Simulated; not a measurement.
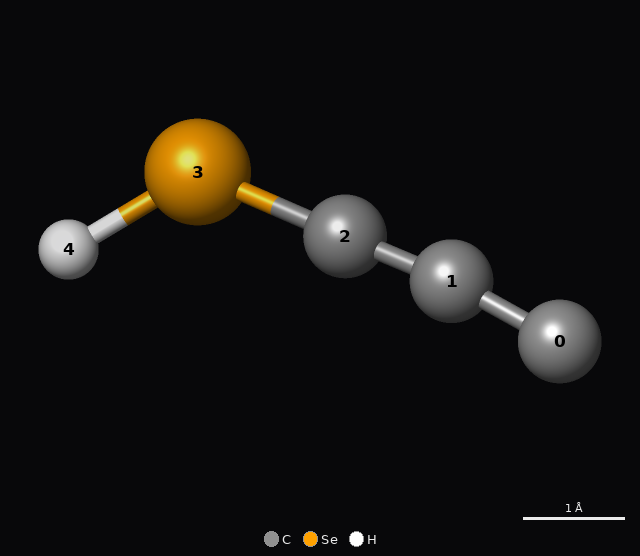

The structure as it stands in the input. Atoms are numbered from 0, in the order of the input.

The calculation was set up as follows.

```yaml
crystal:
  periodic: [false, false, false]
  atoms:
    - {symbol: C, position_ang: [0.674257, 0.397113, -1.361629]}
    - {symbol: C, position_ang: [0.120320, -0.029602, -0.234477]}
    - {symbol: C, position_ang: [-0.378365, -0.569533, 0.794356]}
    - {symbol: Se, position_ang: [-1.076334, -1.298545, 2.232616]}
    - {symbol: H, position_ang: [-0.549562, -2.539086, 2.913549]}
basis:
  gaussian: {orbitals: def2-SVPD}
total_charge: -1
hamiltonian: {xc: pbe, dispersion: d4}
relax: {f_tol: 0.03, max_steps: 250}
```

Command:

```sh
dft run in.yaml --threads 2 --pin off --events-out ev --progress --plain --max-ram 4352MiB
```

What the program printed (its end):

```
mean field -68449.12030881 eV, -2515.4587748687 hartree, gradient 2.6e-5 eV, S^2 0.000000; 1 other end points of the search recorded, 0 dependent functions left out
the calculation of the forces begins
reference -68449.12035627 eV, -2515.4587766127 hartree; 27, 27 occupied and 82, 82 virtual orbitals, 1022 factors
Total energy: -68449.25487451 eV, -2515.4637200668 hartree
Atom 0 at     0.912003    -0.207271    -0.989245 Å, force     0.000225    -0.001770     0.004904 eV/Å
Atom 1 at     0.037677    -0.188675    -0.041723 Å, force     0.001469    -0.000015    -0.007515 eV/Å
Atom 2 at    -0.940098    -0.044456     0.891162 Å, force    -0.003874     0.002473     0.003727 eV/Å
Atom 3 at    -1.148915    -1.245359     2.292817 Å, force    -0.001354     0.002683    -0.000131 eV/Å
Atom 4 at    -0.070351    -2.353892     2.191404 Å, force     0.003535    -0.003372    -0.000985 eV/Å
Dipole moment:    -0.750795    -0.600577     1.413638 e Å
```

Run time: a run of the calculation behind this (5 atoms in its input) took 43 s (wall time) on 2 threads of Intel Xeon Platinum 8259CL. The host was shared, and the program was a development build.
